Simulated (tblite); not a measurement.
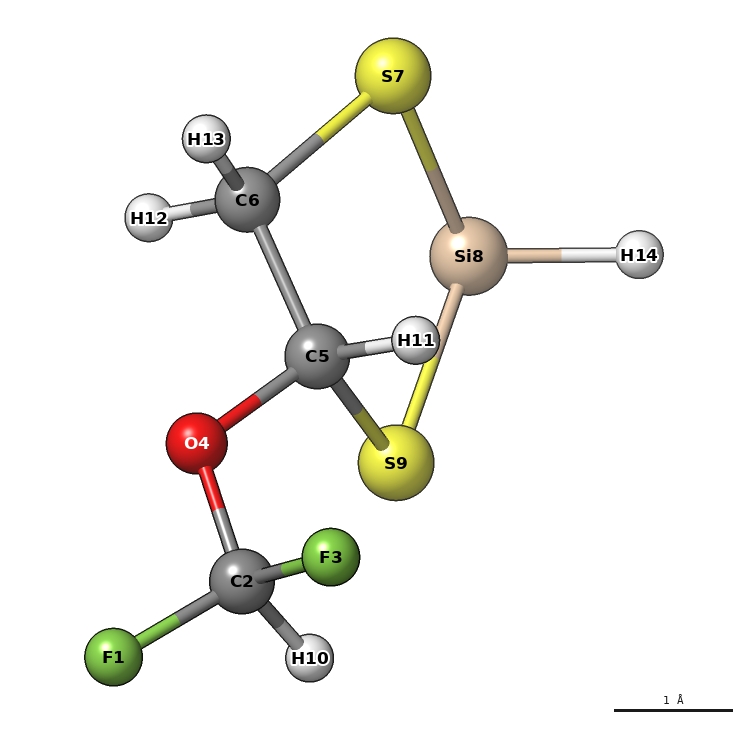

Atoms carry their numbers in the input. The species is neutral and a spin doublet. Computed geometry: GFN2-xTB optimisation. A GFN2-xTB frequency run at this geometry shows a minimum.

List the bonds and their lengths.

```csv
bond,length (Å),order
F1–C2,1.333,single
C2–F3,1.357,single
C2–O4,1.356,single
C2–H10,1.106,single
O4–C5,1.403,single
C5–C6,1.517,single
C5–S9,1.842,single
C5–H11,1.098,single
C6–S7,1.810,single
C6–H12,1.090,single
C6–H13,1.089,single
S7–Si8,2.162,single
Si8–S9,2.170,single
Si8–H14,1.453,single
```

Time and hardware: the GFN2-xTB harmonic vibrations run behind this (14 atoms in its input) took 0.65 s of wall time on one thread of Arm Neoverse V1, with a peak memory of 0.18 GiB. The host was shared, so the time is rough.
